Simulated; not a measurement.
# GaP and InP mixed: the bands of InGa₃P₄

An alloy of GaP and InP with 25 % of InP (InGa₃P₄, 16 atoms in one periodic arrangement; its atoms are relaxed, its cell lies between those of the end members). It has the zinc-blende structure. The map gives the weight that the alloy's states hold at each wave vector k of the two-atom cell. For this picture levels are drawn 200 meV wide (full width at half height); dark means much weight. Taken from an LDA calculation by the program (a plane-wave cutoff of 420 eV and 4 × 4 × 4 k-points). Zero is the highest filled state on the path.

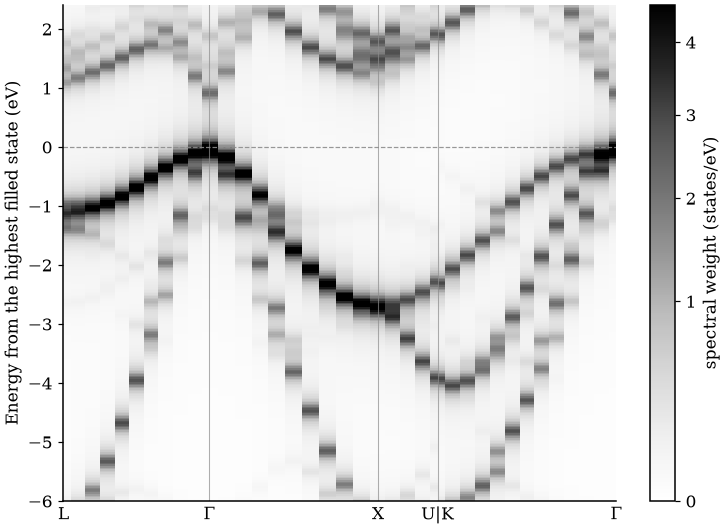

The table counts levels that hold over a fifth of a state; what lies within 0.08 eV is counted together and can hold more than one state. Of the labelled points, Γ has the lowest empty level, at 0.91 eV.

| point | highest filled level (eV) | small-cell states held | lowest empty level (eV) | small-cell states held  |
| --- | --- | --- | --- | --- |
| L | −0.97 | 0.48 | 1.09 | 0.37 |
| Γ | 0.00 | 0.91 | 0.91 | 0.67 |
| X | −2.64 | 0.96 | 1.46 | 0.86 |
| U | −2.29 | 0.89 | 1.91 | 0.84 |
| K | −2.31 | 0.93 | 1.90 | 0.87 |

Semilocal gaps are too small as a rule, and one small cell can't show the smooth broadening of a true random alloy. The run has no spin–orbit coupling, which matters for In.

Measured cost: 44 s on 4 threads of Intel Xeon Platinum 8375C at 2.90GHz (Ice Lake), shared host (SCF, states at listed k-points and DOS, LDA, InGa3P4, 16 atoms, k-mesh 4×4×4, cutoff 420 eV).
